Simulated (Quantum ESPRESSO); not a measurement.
# Band structure of CF

A single layer of CF with a hexagonal cell, 3.2 Å from its lowest to its highest nuclei; a = 2.607 Å in the plane. These bands were taken from a PBE calculation by Quantum ESPRESSO (a plane-wave cutoff of 1007 eV). Dots are the computed points. Zero is the top of the valence band.

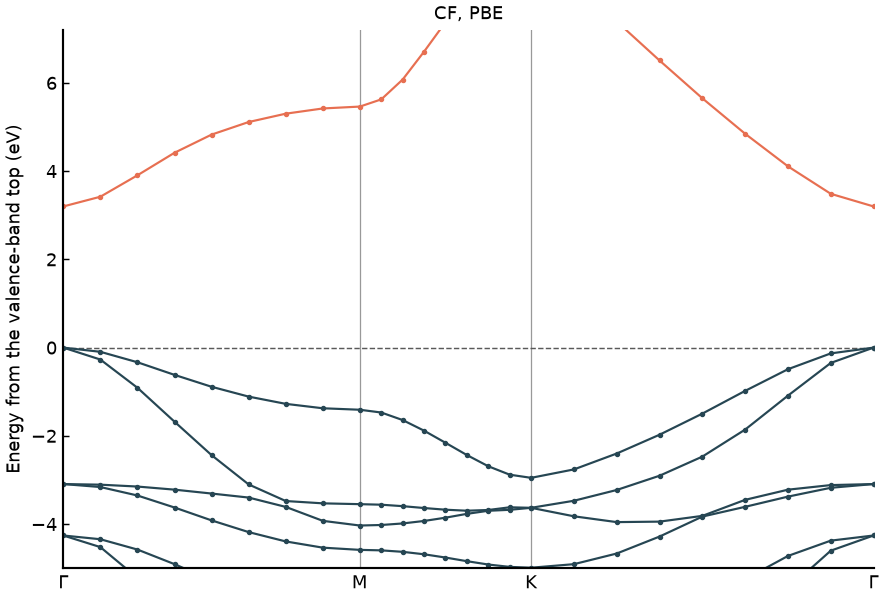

**Where on the path does the valence band peak?** At Γ.

**Where does the lowest empty state lie?** At Γ.

**Is the gap on this path direct, and how large is it?** Direct, 3.20 eV.

Gaps from PBE tend to fall short of measured ones, often by a third or more.

Measured cost of this study's runs, whether or not they are used above (Quantum ESPRESSO's pw.x, PBE, CF, 4 atoms, cutoff 74 Ry), all on 4 MPI ranks of Arm Neoverse V1, shared host:

| run | k-mesh | wall time |
| --- | --- | --- |
| SCF | 15×15×1 | 14 s |
| bands at fixed density | – | 4.8 s |

Each time is that of one step. Some steps read the files of earlier runs, which need not all be listed here.

[This study's Quantum ESPRESSO runs used version 7.5.]
